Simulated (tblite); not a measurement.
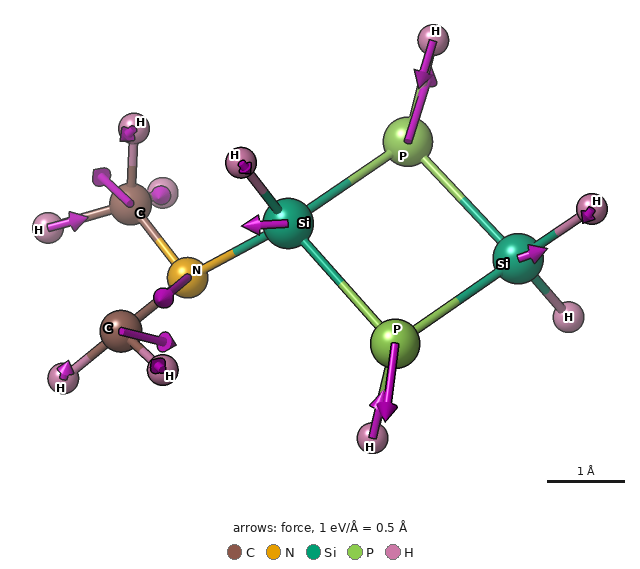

Starting geometry of C$_{2}$H$_{10}$NP$_{2}$Si$_{2}$ (multiplicity 2) with the computed forces as purple arrows. A ball-and-stick model, seen at a tilt.

Level of theory: tblite, GFN2-xTB geometry optimisation, gas phase. 

Is this structure relaxed? If not, where do the atoms go?

Answer. It isn't relaxed: the largest force vector, on the N atom, is 3.16 eV/Å. The final displacements follow the starting forces only in part (cosine between the two patterns 0.30). The atom that moves furthest after the best rigid fit is an H atom (1.08 Å). Largest moves by element: H 1.08 Å, N 0.50 Å, P 0.30 Å, Si 0.18 Å, C 0.09 Å. Some distances before and after: C–N 1.465 → 1.363 Å, P–Si 2.179 → 2.257 Å, P–Si 2.200 → 2.276 Å, H–P 1.457 → 1.383 Å. Among the angles between lasting bonds that change: Si–P–H 116.0° → 95.2°, Si–P–H 110.1° → 94.3°, Si–P–H 111.7° → 96.1°. The energy falls by 129.0 kJ/mol in 134 geometry steps. The run took 1.7 s on 1 thread of Intel(R) Xeon(R) CPU @ 2.60GHz, on a shared host.
